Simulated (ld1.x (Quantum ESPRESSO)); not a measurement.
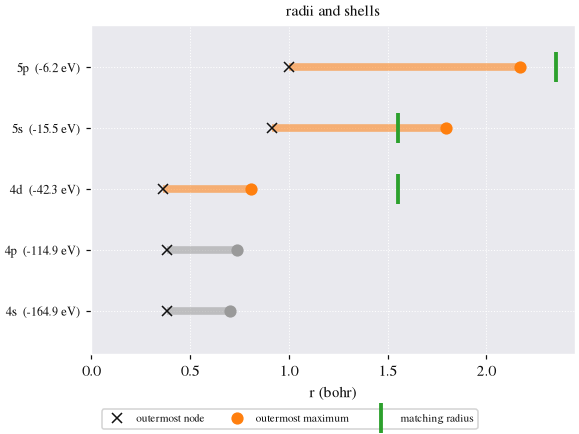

Fig. 1: Outer shells of the all-electron reference atom: each bar runs from the outermost node (or the nucleus) to the outermost maximum of u(r); the tick is the radius chosen for the pseudo-wave. Shells without a tick have no pseudo-wave of their own. Levels, nodes and maxima are from ld1.x, scalar-relativistic.

- Radii against the shells: 4d: 1.55 bohr, outside the maximum; 5s: 1.55 bohr, between node and maximum; 5p: 2.35 bohr, outside the maximum.

# Pseudopotential generation: Te (part 1 of 2)

- system: tellurium (Te, Z = 52), core [Kr], reference valence 4d10 5s1.5 5p4.5, valence charge 16.
- method: TM potential, PBEsol, scalar-relativistic, made with ld1.x (Quantum ESPRESSO) 7.5

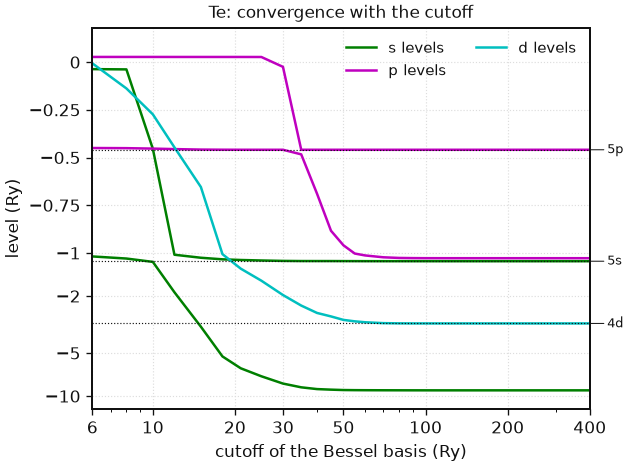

Fig. 2: The pseudo-atom Hamiltonian at the reference potential is diagonalised in spherical Bessel functions (20 bohr box) up to the cutoff. Curves: the lowest levels of each channel that holds a bound state. Dotted lines: the all-electron valence levels.

- Ghost states: below the valence levels: s at -124.0 eV, p at -14.8 eV. A ghost is a state of the pseudo-atom that lies below a valence level of its channel, or is bound in a channel without one, and matches no all-electron valence level; bound levels above the valence ones can be real empty states. In Ry: s -9.11, p -1.09.
- All-electron valence levels: 5s: -1.14 Ry; 5p: -0.46 Ry; 4d: -3.1 Ry.
- Onset of the ghost: the lowest s curve lies clearly below the lowest valence level of its channel from about 12 Ry on and ends at -9.11 Ry.

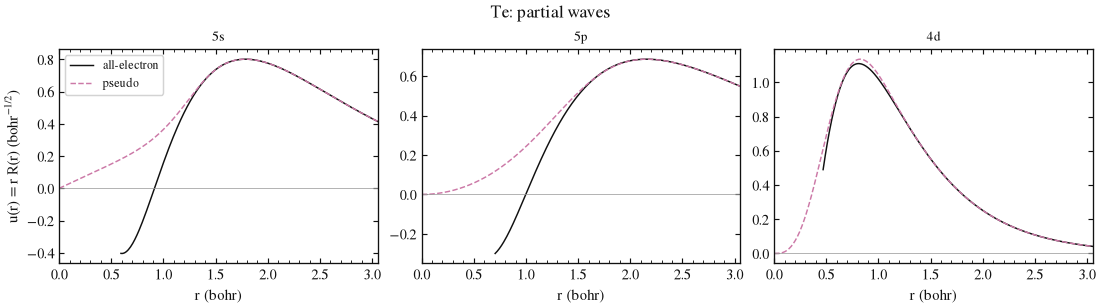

Fig. 3: Pseudo-waves (dashed) against the all-electron radial functions (solid). The innermost oscillations of some all-electron curves aren't drawn. Reference configuration 4d10 5s1.5 5p4.5.

- Matching radii: 5s at 1.55 bohr; 5p at 2.35 bohr; 4d at 1.55 bohr. The curves merge smoothly, so the plot gives these only roughly.
- Nodes of the pseudo-waves: 5s has no node; 5p has no node; 4d has no node.
- Cutoffs needed: 90 Ry (loose) and 160 Ry (tight), as the cutoffs, on a coarse ladder, from which the occupation-weighted sum of valence levels, in a spherical-Bessel basis at the reference potential, stays within 10 and 1 mRy of its value at 400 Ry. The potential isn't sound: its ghost test gives ghost states below the valence levels: s at -124.0 eV, p at -14.8 eV.

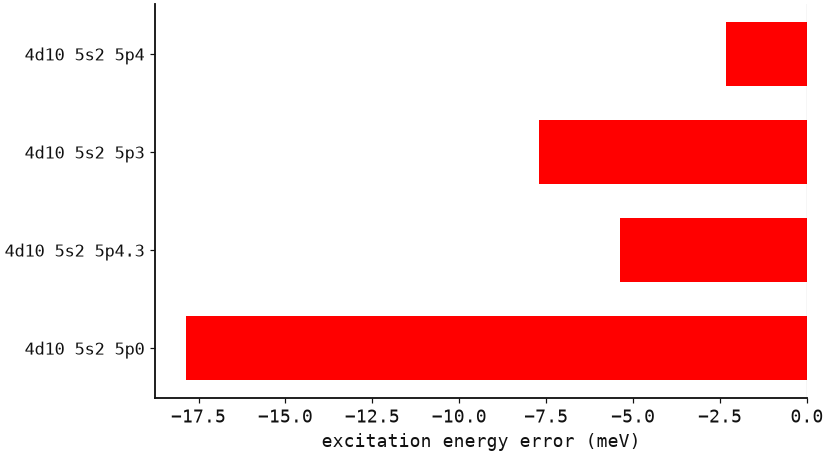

Fig. 4: Errors, all-electron minus pseudo, of the energies of valence configurations relative to the unpolarised reference 4d10 5s1.5 5p4.5. Not all tests gave a result: 3 of 7 tests not solved.

- Worst configuration: 4d10 5s2 5p0 (charge +4): the error is -18 meV on an all-electron energy of +86.58 eV relative to the reference, or 0.021 %.

Input and output of the run follow.

**Input**
```
 &input
   title='Te', zed=52., rel=1, dft='PBESOL', iswitch=3,
   config='[Kr] 4d10 5s1.5 5p4.5',
   nld=3, rlderiv=2.55, eminld=-5.0, emaxld=5.0, deld=0.02
 /
 &inputp
   pseudotype=2, tm=.true., lloc=-1, rcloc=1.35,
   nlcc=.true., rcore=0.95,
   file_pseudopw='Te.UPF', file_wfcaegen='ae.wfc', file_wfcncgen='nc.wfc', file_beta='beta', file_chi='chi'
 /
3
5S  1  0   1.50   0.00  1.55  1.55  0.0
5P  2  1   4.50   0.00  2.35  2.35  0.0
4D  3  2  10.00   0.00  1.55  1.55  0.0
 &test
   configts(1)='4d10 5s1.5 5p4.5'
 /
```

**Input of the test run**
```
 &input
   title='Te', zed=52., rel=1, dft='PBESOL', iswitch=2,
   config='[Kr] 4d10 5s1.5 5p4.5'
 /
 &test
   file_pseudo='Te.UPF', nconf=8,
   configts(1)='4d10 5s1.5 5p4.5',
   configts(2)='4d10 5s2 5p4',
   configts(3)='4d10 5s2 5p3',
   configts(4)='4d10 5s2 5p2',
   configts(5)='4d10 5s2 5p4.3',
   configts(6)='4d9 5s2 5p4',
   configts(7)='4d10 5s0 5p6',
   configts(8)='4d10 5s2 5p0'
 /
```

Launched with:
```bash
ld1.x < Te.in > Te.out
```

**Log**
```
     Program LD1 v.7.5
     --------------------------- All-electron run ----------------------------

     Te
     scalar relativistic calculation

     atomic number is 52.00
     dft =PBESOL   lsd =0 sic =0 latt =0  beta=0.20 tr2=1.0E-14
     Exchange-correlation= PBESOL
                           (   1   4  10   8   0   0   0)
     mesh =1245 r(mesh) =  99.36066 a.u. xmin = -7.00 dx = 0.01250
     1 Ry =  13.60569312 eV, c = 137.03599908

     n l     nl                  e(Ry)          e(Ha)          e(eV)
     1 0     1S 1( 2.00)     -2323.5860     -1161.7930    -31613.9981
     2 0     2S 1( 2.00)      -356.3849      -178.1924     -4848.8633
     2 1     2P 1( 6.00)      -319.9784      -159.9892     -4353.5278
     3 0     3S 1( 2.00)       -70.9460       -35.4730      -965.2700
     3 1     3P 1( 6.00)       -59.1138       -29.5569      -804.2836
     4 0     4S 1( 2.00)       -12.1170        -6.0585      -164.8597
     4 1     4P 1( 6.00)        -8.4480        -4.2240      -114.9413
     3 2     3D 1(10.00)       -41.2120       -20.6060      -560.7180
     4 2     4D 1(10.00)        -3.1066        -1.5533       -42.2680
     5 0     5S 1( 1.50)        -1.1418        -0.5709       -15.5344
     5 1     5P 1( 4.50)        -0.4592        -0.2296        -6.2477

     final scf error:  6.5E-15 reached in  25 iterations

     Etot =  -13582.834531 Ry,   -6791.417265 Ha, -184803.878365 eV

     Ekin =   14230.605467 Ry,    7115.302733 Ha,  193617.250932 eV
     Encl =  -32861.560106 Ry,  -16430.780053 Ha, -447104.302345 eV
     Eh   =    5393.255251 Ry,    2696.627625 Ha,   73378.975878 eV
     Exc  =    -345.135142 Ry,    -172.567571 Ha,   -4695.802830 eV

     normalization and overlap integrals

     s(1S/1S) =  1.000000  <r> =   0.0278  <r2> =    0.0010  r(max) =   0.0178
     s(2S/2S) =  1.000000  <r> =   0.1199  <r2> =    0.0169  r(max) =   0.1014
     s(2P/2P) =  1.000000  <r> =   0.1048  <r2> =    0.0134  r(max) =   0.0810
     s(3S/3S) =  1.000000  <r> =   0.3223  <r2> =    0.1187  r(max) =   0.2934
     s(3P/3P) =  1.000000  <r> =   0.3204  <r2> =    0.1191  r(max) =   0.2861
     s(4S/4S) =  1.000000  <r> =   0.7646  <r2> =    0.6609  r(max) =   0.7038
     s(4P/4P) =  1.000000  <r> =   0.8211  <r2> =    0.7691  r(max) =   0.7399
     s(3D/3D) =  1.000000  <r> =   0.2969  <r2> =    0.1044  r(max) =   0.2372
     s(4D/4D) =  1.000000  <r> =   0.9715  <r2> =    1.1098  r(max) =   0.8076
     s(5S/5S) =  1.000000  <r> =   2.0732  <r2> =    4.8814  r(max) =   1.7972
     s(5P/5P) =  1.000000  <r> =   2.6368  <r2> =    8.0500  r(max) =   2.1679

     ------------------------ End of All-electron run ------------------------

     --------------------- Generating NC pseudopotential ---------------------

      Generating local potential from pseudized AE potential:
      Matching radius rcloc =   1.3500

      Local pseudo, rcloc= 1.348 Estimated cut-off energy=    13.76 Ry

      Computing core charge for nlcc:

       r > 0.95 : true rho core
       r < 0.95 : rho core = a sin(br)/r    a=  17.25  b=   2.69

      Integrated core pseudo-charge :   8.61

      Wfc   5S  rcut= 1.566  Using Troullier-Martins method

      Wfc   5P  rcut= 2.337  Using Troullier-Martins method

      Wfc   4D  rcut= 1.566  Using Troullier-Martins method

     ------------------- End of pseudopotential generation -------------------

     --------------------------- All-electron run ----------------------------

     Te
     scalar relativistic calculation

     atomic number is 52.00
     dft =PBESOL   lsd =0 sic =0 latt =0  beta=0.20 tr2=1.0E-14
     Exchange-correlation= PBESOL
                           (   1   4  10   8   0   0   0)
     mesh =1245 r(mesh) =  99.36066 a.u. xmin = -7.00 dx = 0.01250
     1 Ry =  13.60569312 eV, c = 137.03599908

     n l     nl                  e(Ry)          e(Ha)          e(eV)
     1 0     1S 1( 2.00)     -2323.5860     -1161.7930    -31613.9981
     2 0     2S 1( 2.00)      -356.3849      -178.1924     -4848.8633
     2 1     2P 1( 6.00)      -319.9784      -159.9892     -4353.5278
     3 0     3S 1( 2.00)       -70.9460       -35.4730      -965.2700
     3 1     3P 1( 6.00)       -59.1138       -29.5569      -804.2836
     4 0     4S 1( 2.00)       -12.1170        -6.0585      -164.8597
     4 1     4P 1( 6.00)        -8.4480        -4.2240      -114.9413
     3 2     3D 1(10.00)       -41.2120       -20.6060      -560.7180
     4 2     4D 1(10.00)        -3.1066        -1.5533       -42.2680
     5 0     5S 1( 1.50)        -1.1418        -0.5709       -15.5344
     5 1     5P 1( 4.50)        -0.4592        -0.2296        -6.2477

     final scf error:  6.5E-15 reached in  25 iterations

     Etot =  -13582.834531 Ry,   -6791.417265 Ha, -184803.878365 eV

     Ekin =   14230.605467 Ry,    7115.302733 Ha,  193617.250932 eV
     Encl =  -32861.560106 Ry,  -16430.780053 Ha, -447104.302345 eV
     Eh   =    5393.255251 Ry,    2696.627625 Ha,   73378.975878 eV
     Exc  =    -345.135142 Ry,    -172.567571 Ha,   -4695.802830 eV

     normalization and overlap integrals

     s(1S/1S) =  1.000000  <r> =   0.0278  <r2> =    0.0010  r(max) =   0.0178
     s(2S/2S) =  1.000000  <r> =   0.1199  <r2> =    0.0169  r(max) =   0.1014
     s(2P/2P) =  1.000000  <r> =   0.1048  <r2> =    0.0134  r(max) =   0.0810
     s(3S/3S) =  1.000000  <r> =   0.3223  <r2> =    0.1187  r(max) =   0.2934
     s(3P/3P) =  1.000000  <r> =   0.3204  <r2> =    0.1191  r(max) =   0.2861
     s(4S/4S) =  1.000000  <r> =   0.7646  <r2> =    0.6609  r(max) =   0.7038
     s(4P/4P) =  1.000000  <r> =   0.8211  <r2> =    0.7691  r(max) =   0.7399
     s(3D/3D) =  1.000000  <r> =   0.2969  <r2> =    0.1044  r(max) =   0.2372
     s(4D/4D) =  1.000000  <r> =   0.9715  <r2> =    1.1098  r(max) =   0.8076
     s(5S/5S) =  1.000000  <r> =   2.0732  <r2> =    4.8814  r(max) =   1.7972
     s(5P/5P) =  1.000000  <r> =   2.6368  <r2> =    8.0500  r(max) =   2.1679

     ------------------------ End of All-electron run ------------------------

     Computing logarithmic derivative in   2.53457
     Computing logarithmic derivative in   2.53457
     Computing the partial wave expansion
     R is outside the sphere for l=    0 j= 0.00
     R is outside the sphere for l=    1 j= 0.00
     R is outside the sphere for l=    2 j= 0.00

     ---------------------- Testing the pseudopotential ----------------------

     Te
     scalar relativistic calculation

     atomic number is 52.00   valence charge is 16.00
     dft =PBESOL   lsd =0 sic =0 latt =0  beta=0.20 tr2=1.0E-14
     mesh =1245 r(mesh) =  99.36066 xmin = -7.00 dx = 0.01250

     n l     nl             e AE (Ry)        e PS (Ry)    De AE-PS (Ry)
     3 2     4D   1(10.00)       -3.10664       -3.10665        0.00001
     1 0     5S   1( 1.50)       -1.14176       -1.14176        0.00000
     2 1     5P   1( 4.50)       -0.45920       -0.45920        0.00000

     eps = 3.4E-15  iter =  6

     Etot =  -13582.834531 Ry,   -6791.417265 Ha, -184803.878365 eV
     Etotps =  -205.269121 Ry,    -102.634560 Ha,   -2792.828666 eV

     Ekin =     125.735017 Ry,      62.867508 Ha,    1710.712054 eV
     Encl =    -427.536873 Ry,    -213.768436 Ha,   -5816.935486 eV
     Ehrt =     158.655559 Ry,      79.327780 Ha,    2158.618851 eV
     Ecxc =     -41.735236 Ry,     -20.867618 Ha,    -567.836820 eV
     (Ecc =     -15.459960 Ry,      -7.729980 Ha,    -210.343468 eV)
     Epseu=     -20.387588 Ry,     -10.193794 Ha,    -277.387265 eV

     ---------------------- End of pseudopotential test ----------------------
```

**Output of the test run (extracts)**
```
     ---------------------- Testing the pseudopotential ----------------------

     Te
     scalar relativistic calculation

     atomic number is 52.00   valence charge is 16.00
     dft =PBESOL   lsd =0 sic =0 latt =0  beta=0.20 tr2=1.0E-14
     mesh =1245 r(mesh) =  99.36066 xmin = -7.00 dx = 0.01250

     n l     nl             e AE (Ry)        e PS (Ry)    De AE-PS (Ry)
     3 2     4D   1(10.00)       -3.10664       -3.10665        0.00001
     1 0     5S   1( 1.50)       -1.14176       -1.14176        0.00000
     2 1     5P   1( 4.50)       -0.45920       -0.45920        0.00000

     eps = 8.4E-15  iter =  7

     Etot =  -13582.834531 Ry,   -6791.417265 Ha, -184803.878365 eV
     Etotps =  -205.269120 Ry,    -102.634560 Ha,   -2792.828659 eV

     Ekin =     125.735017 Ry,      62.867509 Ha,    1710.712056 eV
     Encl =    -427.536873 Ry,    -213.768437 Ha,   -5816.935497 eV
     Ehrt =     158.655560 Ry,      79.327780 Ha,    2158.618862 eV
     Ecxc =     -41.735237 Ry,     -20.867618 Ha,    -567.836821 eV
     (Ecc =     -15.459960 Ry,      -7.729980 Ha,    -210.343468 eV)
     Epseu=     -20.387588 Ry,     -10.193794 Ha,    -277.387259 eV

     ---------------------- End of pseudopotential test ----------------------

     ---------------------- Testing the pseudopotential ----------------------

     Te
     scalar relativistic calculation

     atomic number is 52.00   valence charge is 16.00
     dft =PBESOL   lsd =0 sic =0 latt =0  beta=0.20 tr2=1.0E-14
     mesh =1245 r(mesh) =  99.36066 xmin = -7.00 dx = 0.01250

     n l     nl             e AE (Ry)        e PS (Ry)    De AE-PS (Ry)
     3 2     4D   1(10.00)       -3.05666       -3.04979       -0.00687  !
     1 0     5S   1( 2.00)       -1.11363       -1.11227       -0.00136
     2 1     5P   1( 4.00)       -0.43862       -0.43800       -0.00062

     eps = 5.8E-15  iter =  9

     Etot =  -13583.173909 Ry,   -6791.586954 Ha, -184808.495841 eV
     Etotps =  -205.608327 Ry,    -102.804164 Ha,   -2797.443806 eV
     dEtot_ae =      -0.339378 Ry
     dEtot_ps =      -0.339207 Ry,   Delta E=      -0.000171 Ry

     Ekin =     125.323901 Ry,      62.661951 Ha,    1705.118540 eV
     Encl =    -428.544418 Ry,    -214.272209 Ha,   -5830.643840 eV
     Ehrt =     159.383146 Ry,      79.691573 Ha,    2168.518179 eV
     Ecxc =     -41.806866 Ry,     -20.903433 Ha,    -568.811395 eV
     (Ecc =     -15.459960 Ry,      -7.729980 Ha,    -210.343468 eV)
     Epseu=     -19.964091 Ry,      -9.982045 Ha,    -271.625290 eV

     ---------------------- End of pseudopotential test ----------------------

     ---------------------- Testing the pseudopotential ----------------------

     Te
     scalar relativistic calculation

     atomic number is 52.00   valence charge is 16.00
     dft =PBESOL   lsd =0 sic =0 latt =0  beta=0.20 tr2=1.0E-14
     mesh =1245 r(mesh) =  99.36066 xmin = -7.00 dx = 0.01250

     n l     nl             e AE (Ry)        e PS (Ry)    De AE-PS (Ry)
     3 2     4D   1(10.00)       -3.72087       -3.72101        0.00014
     1 0     5S   1( 2.00)       -1.72772       -1.72914        0.00142
     2 1     5P   1( 3.00)       -1.00816       -1.00920        0.00103

     eps = 3.0E-15  iter =  9

     Etot =  -13582.457072 Ry,   -6791.228536 Ha, -184798.742778 eV
     Etotps =  -204.891095 Ry,    -102.445548 Ha,   -2787.685364 eV
     dEtot_ae =       0.377459 Ry
     dEtot_ps =       0.378025 Ry,   Delta E=      -0.000567 Ry

     Ekin =     125.196398 Ry,      62.598199 Ha,    1703.383772 eV
     Encl =    -417.744565 Ry,    -208.872283 Ha,   -5683.704357 eV
     Ehrt =     149.277566 Ry,      74.638783 Ha,    2031.024755 eV
     Ecxc =     -41.269591 Ry,     -20.634795 Ha,    -561.501390 eV
     (Ecc =     -15.459960 Ry,      -7.729980 Ha,    -210.343468 eV)
     Epseu=     -20.350903 Ry,     -10.175452 Ha,    -276.888144 eV

     ---------------------- End of pseudopotential test ----------------------

     ---------------------- Testing the pseudopotential ----------------------

     Te
     scalar relativistic calculation

     atomic number is 52.00   valence charge is 16.00
     dft =PBESOL   lsd =0 sic =0 latt =0  beta=0.20 tr2=1.0E-14
     mesh =1245 r(mesh) =  99.36066 xmin = -7.00 dx = 0.01250

     n l     nl             e AE (Ry)        e PS (Ry)    De AE-PS (Ry)
     3 2     4D   1(10.00)       -4.47959       -6.18307        1.70349  !
     1 0     5S   1( 2.00)       -2.41080       -3.91696        1.50616  !
     2 1     5P   1( 2.00)       -1.64323       -1.73457        0.09134  !

     eps = 2.3E-15  iter = 39

     Etot =  -13581.136391 Ry,   -6790.568195 Ha, -184780.773992 eV
     Etotps =  -202.373181 Ry,    -101.186591 Ha,   -2753.427402 eV
     dEtot_ae =       1.698140 Ry
     dEtot_ps =       2.895939 Ry,   Delta E=      -1.197799 Ry

     Ekin =     120.332784 Ry,      60.166392 Ha,    1637.210928 eV
     Encl =    -378.309344 Ry,    -189.154672 Ha,   -5147.160837 eV
     Ehrt =     116.725410 Ry,      58.362705 Ha,    1588.130102 eV
     Ecxc =     -39.425966 Ry,     -19.712983 Ha,    -536.417594 eV
     (Ecc =     -15.459960 Ry,      -7.729980 Ha,    -210.343468 eV)
     Epseu=     -21.696065 Ry,     -10.848032 Ha,    -295.190001 eV

     ---------------------- End of pseudopotential test ----------------------

     ---------------------- Testing the pseudopotential ----------------------

     Te
     scalar relativistic calculation

     atomic number is 52.00   valence charge is 16.00
     dft =PBESOL   lsd =0 sic =0 latt =0  beta=0.20 tr2=1.0E-14
     mesh =1245 r(mesh) =  99.36066 xmin = -7.00 dx = 0.01250

     n l     nl             e AE (Ry)        e PS (Ry)    De AE-PS (Ry)
     3 2     4D   1(10.00)       -2.88044       -2.87048       -0.00996  !
     1 0     5S   1( 2.00)       -0.94720       -0.94507       -0.00213
     2 1     5P   1( 4.30)       -0.28440       -0.28339       -0.00101

     eps = 7.2E-15  iter = 10

     Etot =  -13583.282113 Ry,   -6791.641056 Ha, -184809.968027 eV
     Etotps =  -205.716306 Ry,    -102.858153 Ha,   -2798.912936 eV
     dEtot_ae =      -0.447582 Ry
     dEtot_ps =      -0.447186 Ry,   Delta E=      -0.000396 Ry

     Ekin =     125.335540 Ry,      62.667770 Ha,    1705.276897 eV
     Encl =    -431.437352 Ry,    -215.718676 Ha,   -5870.004217 eV
     Ehrt =     162.195488 Ry,      81.097744 Ha,    2206.782038 eV
     Ecxc =     -41.949217 Ry,     -20.974609 Ha,    -570.748174 eV
     (Ecc =     -15.459960 Ry,      -7.729980 Ha,    -210.343468 eV)
     Epseu=     -19.860765 Ry,      -9.930383 Ha,    -270.219480 eV

     ---------------------- End of pseudopotential test ----------------------
```

(Continued in part 2.) Outcome of the run: generated, with a ghost state.

The calculation behind this took 2.1 s (wall time) on one thread (processor not recorded).
